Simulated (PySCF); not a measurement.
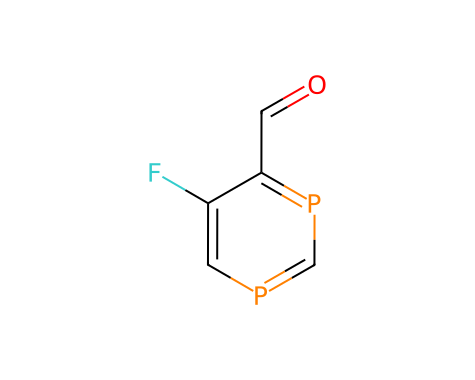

A structural formula.

Write the SMILES.

O=Cc1pcpcc1F

Give the formula, hydrogens included.

C5H3FOP2.

An optimisation with GFN2-xTB gave a structure of which point group?

Cs. Other conformers may differ.

More results for the same structure follow; atom numbers are the same in all pictures, views and colours differ. The geometry was computed by an optimisation with GFN2-xTB. No frequency run is at hand to confirm it as a minimum.

### Dipole moment

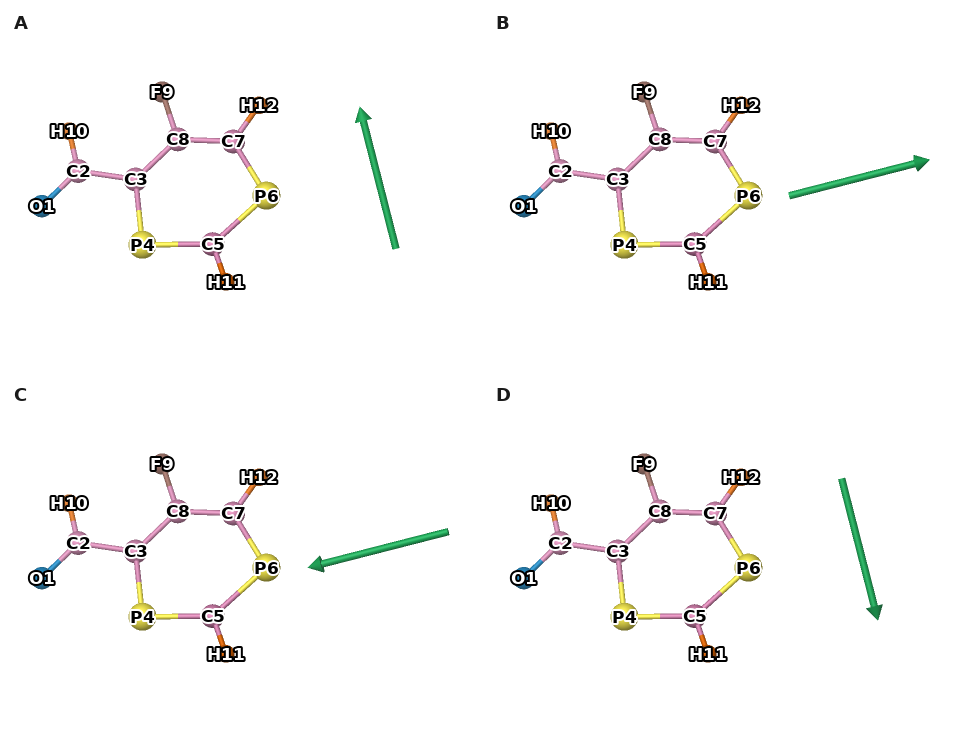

The same molecule four times, each with an arrow. No frequency run is at hand to confirm it as a minimum. Method: B3LYP/pcJ-1, gas phase (PySCF 2.14.0).

Which arrow points along the dipole moment, from the negative to the positive end?

B. The dipole moment is 2.86 D; it points from the side of O1 to the side of H12 (the outermost atoms at the two ends).

### Quadrupole coupling

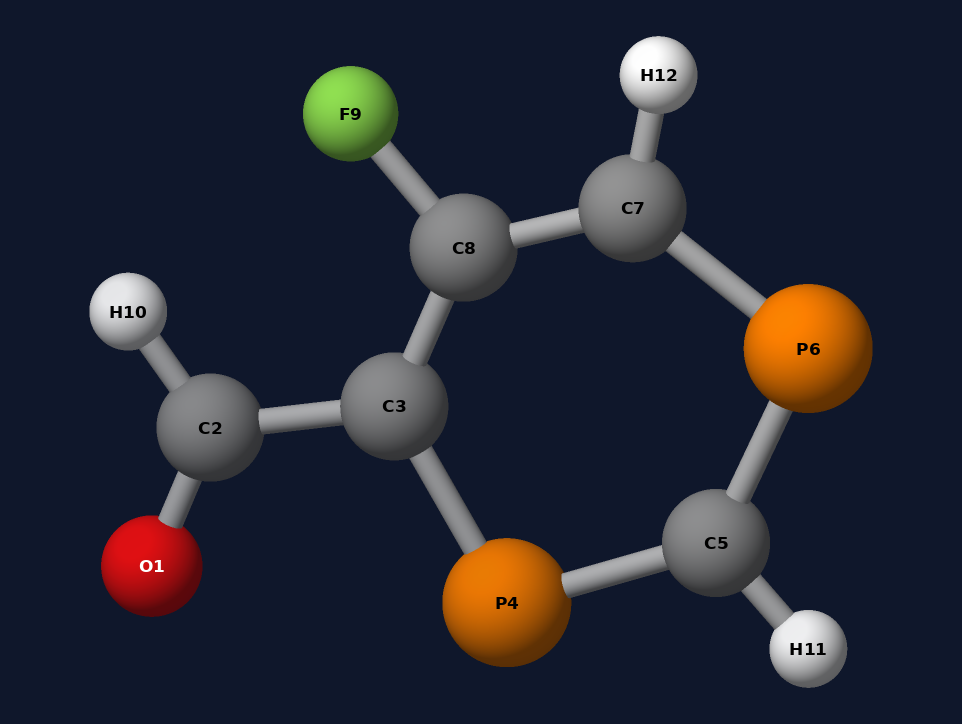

No frequency run is at hand to confirm it as a minimum. Electric field gradients from the ground-state density, B3LYP/pcJ-1 (PySCF 2.14.0), non-relativistic apart from any core potentials.

Give the largest field-gradient component, the quadrupole coupling constant and the asymmetry for 17O at O1 (Q = −25.6 mb), 2H at H10 (Q = 2.86 mb), 2H at H11 (Q = 2.86 mb), 2H at H12 (Q = 2.86 mb).

```csv
atom,V_zz (a.u.),e²qQ/h (MHz),η
O1,−1.980,11.91,0.50
H10,0.267,0.179,0.02
H11,0.307,0.206,0.08
H12,0.309,0.208,0.09
```

### Spin–spin coupling

No frequency run is at hand to confirm it as a minimum. Method: B3LYP/pcJ-1 indirect spin-spin coupling, non-relativistic, gas phase (PySCF 2.14.0). Isotopes: 13C, 19F, 1H, 17O, 31P.

Give the spin–spin coupling constants of these pairs, with the number of bonds between them: C3/P4, C5/P6, C7/F9, P4/F9.

```tsv
pair	bonds apart	J (Hz)
C3, P4	1	−70.3
C5, P6	1	−84.0
C7, F9	2	12.3
P4, F9	3	−28.9
```

Density functionals are unreliable for couplings to fluorine, so those rows may be far off.

The geometry is semi-empirical. Around P such bond lengths and angles can be off by a tenth of an ångström or more and by several degrees, and values that hang on the shape move with them.

The B3LYP/pcJ-1 indirect spin-spin coupling run behind this (12 atoms in its input) took 74 s (wall time) on one thread of Arm Neoverse V1, with a peak memory of 1.2 GiB. The host was shared with other jobs, which can slow a run.
